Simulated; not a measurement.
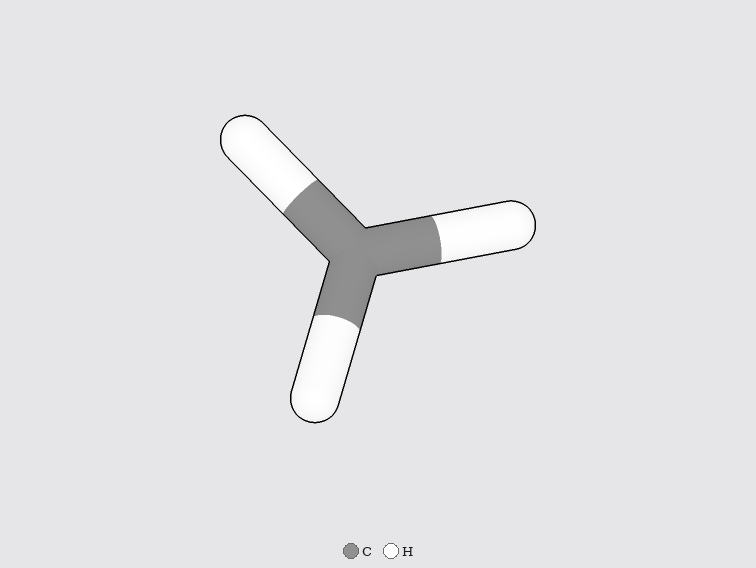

Starting geometry of the run.

The calculation was set up as follows.

```yaml
crystal:
  periodic: [false, false, false]
  atoms:
    - {symbol: C, position_ang: [-0.000004, 0.000001, -0.000004]}
    - {symbol: H, position_ang: [0.270357, 0.598193, 0.874209]}
    - {symbol: H, position_ang: [-0.993078, 0.101298, -0.445785]}
    - {symbol: H, position_ang: [0.722725, -0.699491, -0.428430]}
basis:
  gaussian: {orbitals: def2-SVP}
total_charge: 1
hamiltonian: {xc: {name: r2SCAN}, dispersion: d3bj}
md: {timestep: 0.5 fs, n_steps: 50, ensemble: nve, temperature: 1500, initial_velocities: maxwell_boltzmann, seed: 241}
```

Command:

```sh
dft run in.yaml --threads 2 --pin off --events-out ev --progress --plain --max-ram 32768MiB --backend cpu
```

Output (its end):

```
mean field -1072.22233561 eV, -39.4034440554 hartree, gradient 5.7e-6 eV, S^2 0.000000; 0 other end points of the search recorded, 0 dependent functions left out
the calculation of the forces begins
reference -1072.22234053 eV, -39.4034442362 hartree; 4, 4 occupied and 25, 25 virtual orbitals, 332 factors
md step    49: t =    24.50 fs  T =   830.2 K  F+E_penalty+E_count = -1072.22784555 eV  E_kin = 0.214627 eV  conserved = -1072.01321832 eV  (24 SCF iters)
these checks for a lower state are left out or cut short: starts, cluster_reference, orbital_swaps, neighbouring_geometries, increment
332 factors; their error is unknown
mean field -1072.20594139 eV, -39.4028415788 hartree, gradient 6.2e-6 eV, S^2 0.000000; 0 other end points of the search recorded, 0 dependent functions left out
the calculation of the forces begins
reference -1072.20594634 eV, -39.4028417608 hartree; 4, 4 occupied and 25, 25 virtual orbitals, 332 factors
332 factors; their error is unknown
mean field -1072.20594139 eV, -39.4028415788 hartree, gradient 6.7e-6 eV, S^2 0.000000; 1 other end points of the search recorded, 0 dependent functions left out
the calculation of the forces begins
reference -1072.20594634 eV, -39.4028417608 hartree; 4, 4 occupied and 25, 25 virtual orbitals, 332 factors
md step    50: t =    25.00 fs  T =   768.2 K  F+E_penalty+E_count = -1072.21145173 eV  E_kin = 0.198604 eV  conserved = -1072.01284737 eV  (21 SCF iters)
Total energy: -1072.21145668 eV, -39.4030442621 hartree
Atom 0 at    -0.001874    -0.003321    -0.007335 Å, force     0.694307     0.865789     1.650962 eV/Å
Atom 1 at     0.297462     0.653369     0.961936 Å, force    -0.635927    -1.453347    -2.185326 eV/Å
Atom 2 at    -1.039800     0.119585    -0.437458 Å, force     0.817732    -0.170232     0.192306 eV/Å
Atom 3 at     0.764630    -0.733366    -0.437135 Å, force    -0.876111     0.757790     0.342058 eV/Å
Dipole moment:     0.005584     0.008249     0.013923 e Å
```

Self-consistency was reached.

The calculation behind this (4 atoms in its input) took 25 s (wall time) on 2 threads (processor not recorded). The program was a development build.
